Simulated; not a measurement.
```xyz
11

C    -0.0908    1.4582   -0.8068
O     0.1578    0.0777   -0.8169
B     0.0787   -0.7288    0.2816
N     0.3606   -2.0922    0.1073
S    -0.3687   -0.1677    1.9766
H     0.6022    1.9879   -0.1443
H     0.0533    1.8282   -1.8225
H    -1.1187    1.6806   -0.5006
H     0.3300   -2.7691    0.8461
H     0.6122   -2.4600   -0.7931
H    -0.5512    1.1283    1.6930
```

Geometry: PBE0-D4/def2-TZVP.

The calculation used an electronic-structure code, RKS PBE0-D4/def2-TZVPP.

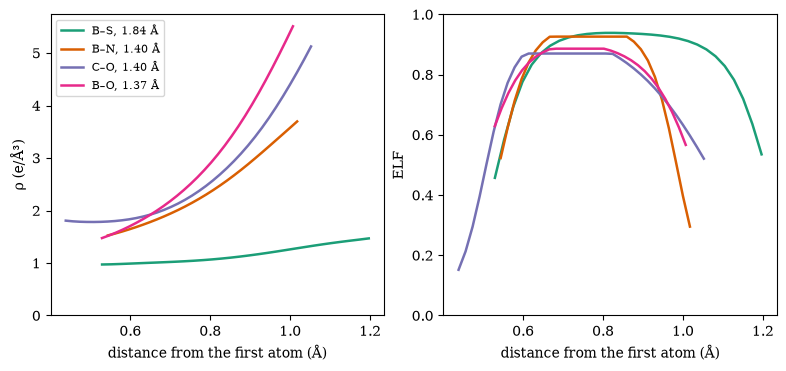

CH6BNOS (SMILES COB(N)S). Electron density and electron localisation function along straight lines between neighbouring atoms. The curves leave out the atomic cores.

What can be read from the curves?

B–S (1.84 Å): ρ at the midpoint is about 1.2 e/Å³; the ELF peaks at about 0.95 between the atoms; a covalent bond.
B–N (1.40 Å): ρ is about 1.9 e/Å³ halfway; the ELF peaks at about 0.95 between the atoms; a short, strongly polar bond.
C–O (1.40 Å): ρ at the midpoint is about 2.1 e/Å³, with its minimum of 1.8 e/Å³ about 0.5 Å from C; the ELF peaks at about 0.85 between the atoms: a polar covalent bond.
B–O (1.37 Å): ρ at the midpoint is about 2.1 e/Å³; the ELF peaks at about 0.90 between the atoms; a polar covalent bond.

Time and hardware: the PBE0-D4/def2-TZVPP single point behind this (11 atoms in its input) took 2.9 s (wall time) on 4 threads of Arm Neoverse V1. The command was `dft run in.yaml --threads 4 --pin off --events-out ev --progress --plain --max-ram 10444MiB`. The host was shared, and the program was a development build.
